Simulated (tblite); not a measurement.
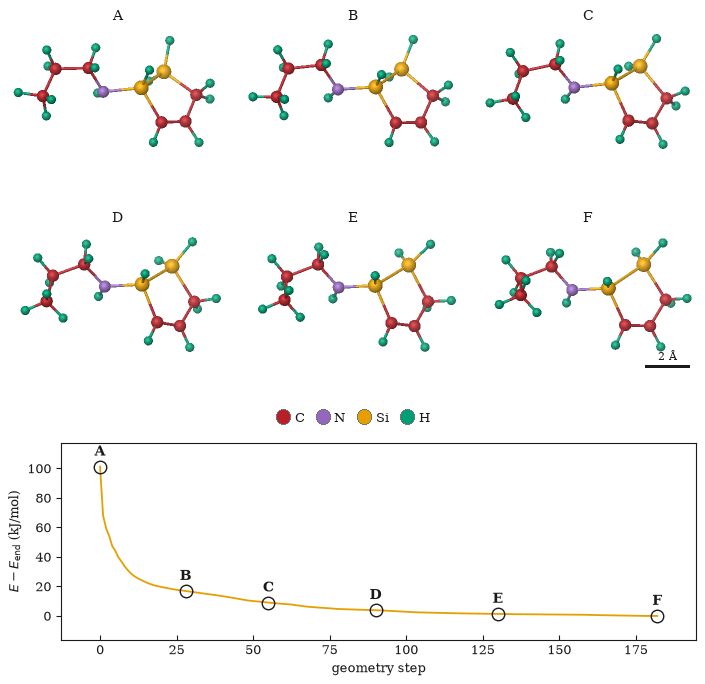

Frames of a relaxation of C6H15NSi2, marked on the history of the run. Style: ball-and-stick. Shown at a tilt.

These are results of tblite 0.8.0, GFN2-xTB geometry optimisation, gas phase, not measurements. 

**What happens along the run?**

The energy falls by 101.2 kJ/mol in 182 geometry steps. The atom that moves furthest after the best rigid fit is an H atom (1.70 Å). Largest moves by element: H 1.70 Å, Si 0.89 Å, C 0.74 Å, N 0.27 Å. Near-neighbour distances that change, for instance: C–H 1.149 → 1.087 Å, N–Si 1.775 → 1.721 Å, C–Si 1.835 → 1.884 Å, C–Si 1.872 → 1.920 Å. Bond angles that change, for instance: C–N–Si 108.2° → 123.8°, N–Si–Si 110.7° → 123.2°, N–Si–H 115.4° → 103.9°. Among other motions, torsion angles change about C–Si by about 30°, C–C by about 25°, Si–Si by about 25°. From step 0 to 28: an H atom moves most (0.46 Å), energy −84.3 kJ/mol. From step 28 to 55: an H atom moves most (0.53 Å), energy −7.87 kJ/mol. From step 55 to 90: H atoms move most (0.46 Å), energy −5.10 kJ/mol. From step 90 to 130: an H atom moves most (0.52 Å), energy −2.52 kJ/mol. From step 130 to 182: an H atom moves most (0.50 Å), energy −1.41 kJ/mol.

The GFN2-xTB geometry optimisation behind this (24 atoms in its input) took 1.9 s of wall time on one thread of Arm Neoverse V2, with a peak memory of 0.18 GiB. The host was shared with other jobs, which can slow a run.
